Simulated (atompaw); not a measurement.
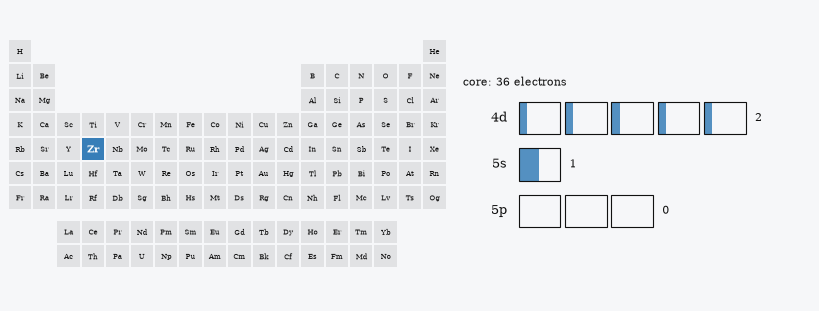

Figure 1. Left, the place of zirconium in the periodic table; right, the valence shells of the reference configuration: a box for each of the 2l + 1 orbitals, shaded by the share of the shell that is filled, with the electron count at the right.

## Pseudopotential generation, with input and output: Zr

- system: zirconium (Zr, Z = 40), core [Kr], reference valence 4d2 5s1 5p0 (an ion of charge +1), valence charge 4.
- method: PAW (atompaw) potential, PBE, scalar-relativistic, made with atompaw 4.2.0.5

**The input**
```
Zr 40
GGA-PBE scalarrelativistic loggrid 1500 logderivrange -3 5 201
5 5 4 0 0 0
5 0 1
5 1 0
4 2 2
0 0 0
c
c
c
c
v
c
c
c
v
c
v
2
3.00 2.60 2.05 1.50
y
2.4
n
y
0.35
n
y
-0.15
n
custom rrkj vanderbiltortho sinc
bessel
2.80
2.80
3.00
3.00
3.00
3.00
```

The lines that ask for output files, and the closing END, are left off the end of the input.

Hardware: 1 CPU thread, shared host.

Run as:
```bash
atompaw < Zr.input > Zr.log
```

**Log**
```
 Completed calculations for Zr (AE)

 Exchange-correlation type: GGA, Perdew-Burke-Ernzerhof

 Radial integration grid is logarithmic
 r0 =   2.1400192E-04 h =   8.5600766E-03   n =      1500 rmax =   8.0000000E+01

 Scalar relativistic calculation

 AEatom converged in  29 iterations
   nz     =  40.00
   delta  =       2.505204969478E-15

 All Electron Orbital energies:
  n  l      occupancy      energy
  1  0      2.0000000E+00 -1.3106194E+03
  2  0      2.0000000E+00 -1.8202111E+02
  3  0      2.0000000E+00 -3.0241344E+01
  4  0      2.0000000E+00 -4.4966240E+00
  5  0      1.0000000E+00 -7.3092797E-01
  2  1      6.0000000E+00 -1.6236868E+02
  3  1      6.0000000E+00 -2.3838614E+01
  4  1      6.0000000E+00 -2.8768446E+00
  5  1      0.0000000E+00 -4.6021914E-01
  3  2      1.0000000E+01 -1.3331626E+01
  4  2      2.0000000E+00 -7.3370072E-01

 Total energy
   Total                    :    -7196.53744667752562

 ---
 Completed calculations for Zr (SC)

 Exchange-correlation type: GGA, Perdew-Burke-Ernzerhof

 Radial integration grid is logarithmic
 r0 =   2.1400192E-04 h =   8.5600766E-03   n =      1500 rmax =   8.0000000E+01

 Scalar relativistic calculation

 SCatom converged in   3 iterations
   nz     =  40.00
   delta  =       5.035971985288E-17

 Valence Electron Orbital energies:
  n  l      occupancy      energy
   5  0      1.0000000E+00 -7.3092797E-01
   5  1      0.0000000E+00 -4.6021914E-01
   4  2      2.0000000E+00 -7.3370072E-01

 Total energy
   Total                    :    -7196.53744667974661
   Valence                  :     -230.05652969025488

 PAW parameters:
       lmax =            2
         rc =    3.0145451773161365
        irc =         1117
   rc_shape =    2.6062607790047849
    rc_vloc =    2.0507634873210256
    rc_core =    1.5068354653902907
   Vloc: truncated form - Vps(r)=A.sin(qr)/r for r<rc
   Projector type: RRKJ pseudization + Vanderbilt ortho.
   Sinc^2 compensation charge shape zeroed at   2.6063E+00

 Number of basis functions     6
 No.   n  nodes  l      Energy         Cp coeff         Occ
  1    5    4    0   -0.7309280E+00  0.2526555E+02  0.1000000E+01
  2  999    5    0    0.2400000E+01  0.1748595E+01  0.0000000E+00
  3    5    3    1   -0.4602191E+00  0.3199350E+03  0.0000000E+00
  4  999    4    1    0.3500000E+00  0.2873975E+02  0.0000000E+00
  5    4    1    2   -0.7337007E+00 -0.7044266E+01  0.2000000E+01
  6  999    2    2   -0.1500000E+00 -0.1560156E+00  0.0000000E+00

 Eigenvalues of overlap operator (in the basis of projectors):
    1        6.27978866E-02
    2        4.06947053E-01
    3        7.08129382E-01
    4        1.60307684E+01
    5        9.11940955E+01
    6        9.17753938E+02

 Orbital leakage outside PAW augmentation regions
   orb  is_core?  %out_of_sphere
   1 0    T           0.00
   2 0    T           0.00
   3 0    T           0.00
   4 0    T           0.13
   5 0    F          61.14
   2 1    T          -0.00
   3 1    T           0.00
   4 1    T           0.68
   5 1    F          81.72
   3 2    T           0.00
   4 2    F          16.64

 Summary of PAW energies
   Total valence energy     :   -230.05653423894640
   Smooth energy            :     -7.78591014426246
   One center               :   -222.27062409468394
   Smooth kinetic           :      2.75632085881808
   Vloc energy              :     -0.05173597107046
   Smooth exch-corr         :    -12.88609749592328
   One-center xc            :   -214.58320072155544
```

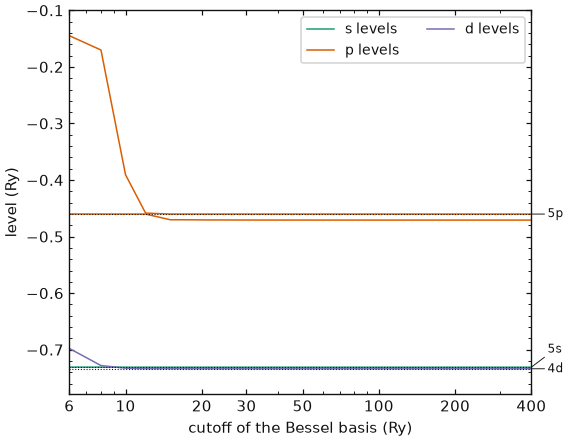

Figure 2. The pseudo-atom Hamiltonian at the reference potential is diagonalised in spherical Bessel functions (20 bohr box) up to the cutoff. Curves: the lowest levels of each channel that holds a bound state. Dotted lines: the all-electron valence levels.

- Ghost states: ghost state below the valence levels: p at -6.4 eV. A ghost is a state of the pseudo-atom that lies below a valence level of its channel, or is bound in a channel without one, and matches no all-electron valence level; bound levels above the valence ones can be real empty states. In Ry: p -0.47.
- All-electron valence levels: 5s: -0.73 Ry; 5p: -0.46 Ry; 4d: -0.73 Ry.

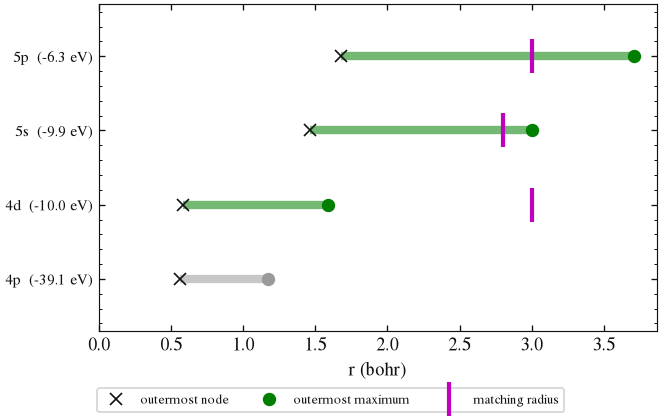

Figure 3. Outer shells of the all-electron reference atom: each bar runs from the outermost node (or the nucleus) to the outermost maximum of u(r); the tick is the radius chosen for the pseudo-wave. Shells without a tick have no pseudo-wave of their own. Levels, nodes and maxima are from ld1.x, scalar-relativistic.

- Radii against the shells: 4d: 3.00 bohr, outside the maximum; 5s: 2.80 bohr, between node and maximum; 5p: 3.00 bohr, between node and maximum.

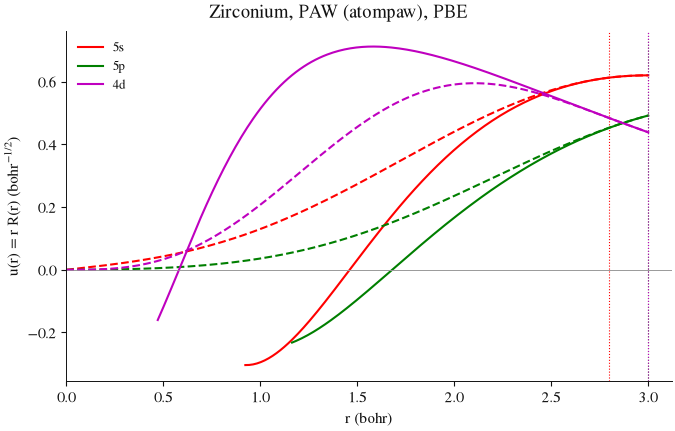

Figure 4. All-electron valence functions (solid) with their pseudo partners (dashed). Dotted lines mark the matching radii. The innermost oscillations of some all-electron curves aren't drawn. Pseudo-waves: 5s has no node; 5p has no node; 4d has no node.

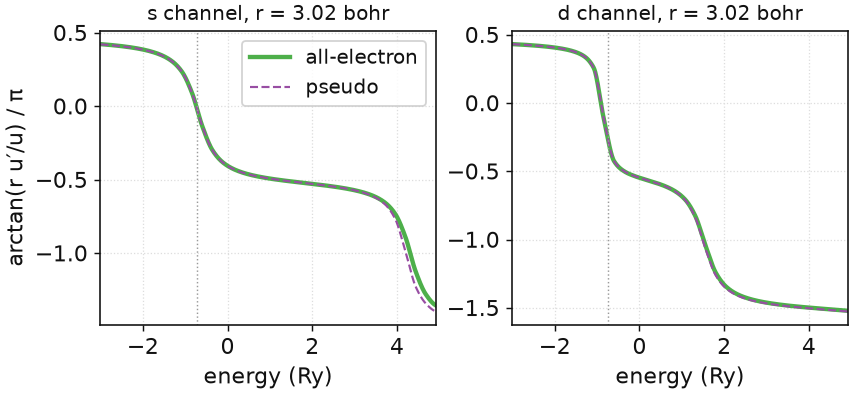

Figure 5. Unwrapped phase arctan(r u′/u) in units of π against energy, all-electron (solid) and pseudo (dashed); the pseudo phase is matched to the all-electron one at the reference energy. Here u = r R(r). The dotted line marks the reference energy of the channel. Not drawn: p: not judged, the stored energies step over a narrow level.

- Poles, where the radial function vanishes at the test radius: s: all-electron at 1.2 Ry, pseudo at 1.2 Ry; d: all-electron at -0.4 and 4.1 Ry, pseudo at -0.4 and 3.9 Ry.
- Range over which the phases agree within 0.05 rad: s: up to about 3.8 Ry; d: up to about 1.4 Ry. The potential isn't sound: its ghost test gives ghost state below the valence levels: p at -6.4 eV.

**Key numbers**

- outcome: generated, with a ghost state
- cutoffs needed: 10 Ry and 12 Ry (the cutoffs, on a coarse ladder, from which the occupation-weighted sum of valence levels, in a spherical-Bessel basis at the reference potential, stays within 10 and 1 mRy of its value at 400 Ry); ghost states and empty shells don't enter this sum
- ghost test: ghost state below the valence levels: p at -6.4 eV (spherical-Bessel basis up to 400 Ry, 20 bohr box)
- lowest eigenvalue of the overlap operator S in a Bessel basis (separate test): 0.43 (d channel)
- overlap eigenvalues printed by atompaw (projector basis): 0.0628, 0.407, 0.708, 16, 91.2, 918
- share of each valence orbital outside the PAW sphere: 5s 61 %, 5p 82 %, 4d 17 %
- range over which the phases arctan(r u′/u) at the test radius agree within 0.05 rad (a looser test near the poles than one of phase shifts): s: up to about 3.8 Ry; d: up to about 1.4 Ry; p: not judged, the stored energies step over a narrow level
- valence energy, all-electron and PAW: −230.0565 and −230.0565 Ry
- wall time: 3.2 s

**Remarks**

The potential has a bound ghost state, so it can't be used as it stands.
